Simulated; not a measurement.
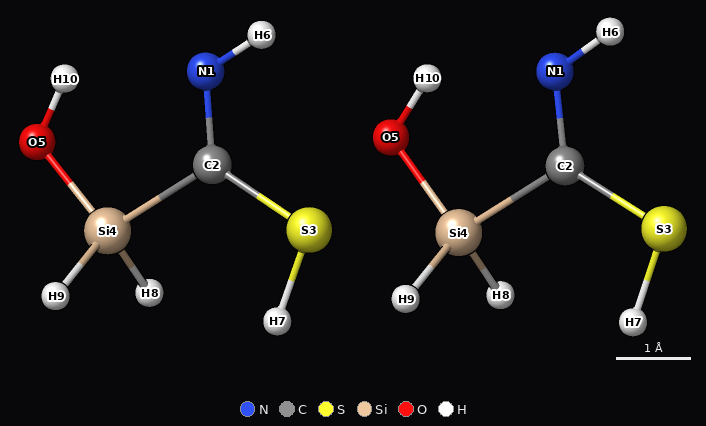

Two geometries of CH5NOSSi, drawn at one scale. One is the start of a relaxation, the other its converged end. A ball-and-stick model, seen from a free direction.

The calculation used RKS PBE0-D4/def2-TZVP. Settings: force threshold 0.005 eV/Å; at most 150 steps.

> Which one is relaxed?

The left one is the relaxed one. The start comes from PBE-D4/def2-SVP. The atom that moves furthest after the best rigid fit is H10 (0.16 Å). Largest moves by element: H 0.16 Å, O 0.06 Å, N 0.06 Å, Si 0.04 Å, S 0.04 Å, C 0.02 Å. Some distances before and after: Si4–O5 1.668 → 1.632 Å, C2–Si4 1.923 → 1.899 Å, O5–H10 0.994 → 0.969 Å, S3–H7 1.364 → 1.344 Å. Among the angles between lasting bonds that change: Si4–O5–H10 104.2° → 109.9°, C2–Si4–O5 101.6° → 104.6°, N1–C2–Si4 111.6° → 114.0°. The energy falls by 1.81 kcal/mol in 7 accepted moves (8 points after the start). Largest force component: 1.1 eV/Å at the start, 0.0023 eV/Å at the end. The line search rejected the trial step at point 6 of the run, counted from 0.

The PBE0-D4/def2-TZVP relaxation behind this (10 atoms in its input) took 35 s of wall time on 4 threads of Arm Neoverse V1. Command: `dft run in.yaml --threads 4 --pin off --events-out ev --progress --plain --max-ram 10444MiB`. The host was shared, so the time is rough. The program was a development build.
